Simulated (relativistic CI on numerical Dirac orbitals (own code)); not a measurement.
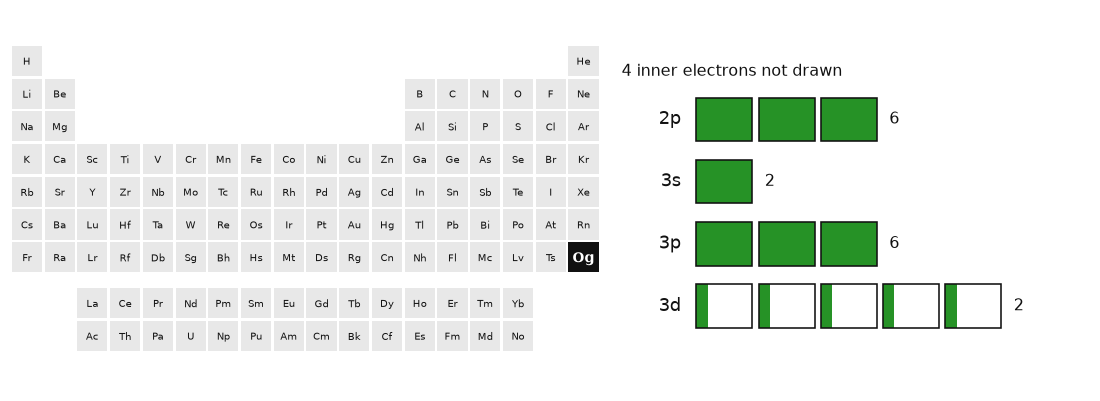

**Figure 1.** Left, the place of oganesson in the periodic table; right, the outer shells of the leading configuration of the lowest level: a box for each of the 2l + 1 orbitals, shaded by the share of the shell that is filled, with the electron count at the right.

# Og⁹⁸⁺: relativistic CI calculation

System: Og⁹⁸⁺.
Method: Dirac-Coulomb-Breit CI, KLI orbitals optimised for each configuration, model QED (radiative potential, 1s self-energy scaled to tabulated hydrogen-like ionisation energies) (relativistic CI on numerical Dirac orbitals, in-house).

Input:
```
atom Og  Z=118  charge=98  electrons=20
nucleus A=295  rms_radius_fm=6.1352
hamiltonian dirac-coulomb  breit=on  qed=on  c_scale=1
orbitals kli  potential=per-configuration
slater_scale 1
correlation none
mixing on
configurations
  [Ar] 3d2
  [Ar] 4s2
  [Ar] 3d 4s
  [Ne] 3s2 3p5 3d3
  [Ne] 3s 3p6 3d3
  [Ne] 3p6 3d4
  [Ar] 3d 4p
end
```

The program writes its results to a structured record and prints no log; tables and figures of this report are taken from that record.

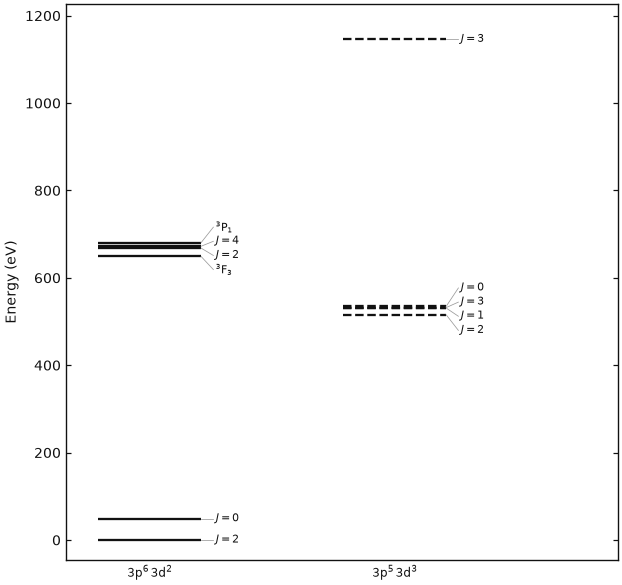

**Figure 2.** Level diagram of Og⁹⁸⁺. The lowest level is 3p⁶ 3d² [(3d₃/₂)²] J = 2. The first excited level, 3p⁶ 3d² [(3d₃/₂)²] J = 0, lies at 48.7 eV. The lowest level of opposite parity, 3p⁵ 3d³ [(3p₃/₂)³ (3d₃/₂)³] J = 2, is at 516 eV. The levels are close to jj coupling (mean leading weight 57 % in LS and 100 % in jj).

| Configuration | Level | E (eV) | LS purity (%) |
| --- | --- | --- | --- |
| 3p⁶ 3d² | [(3d₃/₂)²] J = 2 | 0 | 69 |
| 3p⁶ 3d² | [(3d₃/₂)²] J = 0 | 48.66 | 62 |
| 3p⁵ 3d³ | [(3p₃/₂)³ (3d₃/₂)³] J = 2 | 515.8 | 28 |
| 3p⁵ 3d³ | [(3p₃/₂)³ (3d₃/₂)³] J = 1 | 531.0 | 25 |
| 3p⁵ 3d³ | [(3p₃/₂)³ (3d₃/₂)³] J = 3 | 532.0 | 26 |
| 3p⁵ 3d³ | [(3p₃/₂)³ (3d₃/₂)³] J = 0 | 534.7 | 54 |
| 3p⁶ 3d² | ³F₃ | 649.0 | 100 |
| 3p⁶ 3d² | [3d₃/₂ 3d₅/₂] J = 2 | 668.1 | 50 |
| 3p⁶ 3d² | [3d₃/₂ 3d₅/₂] J = 4 | 672.4 | 78 |
| 3p⁶ 3d² | ³P₁ | 680.7 | 100 |
| 3p⁵ 3d³ | [(3p₃/₂)³ (3d₃/₂)² 3d₅/₂] J = 3 | 1146 | 37 |

Key numbers:

- outcome: converged
- lowest level: 3p⁶ 3d² [(3d₃/₂)²] J = 2
- first excited level: 3p⁶ 3d² [(3d₃/₂)²] J = 0, 392,487 cm⁻¹
- levels computed: 208
- SCF iterations: 46
- hardware: 1 CPU thread, shared host

Notes:

To bear in mind: first configuration taken from a lighter isoelectronic ion.

Run time: the calculation behind this needed 0.27 s on one thread (processor not recorded).
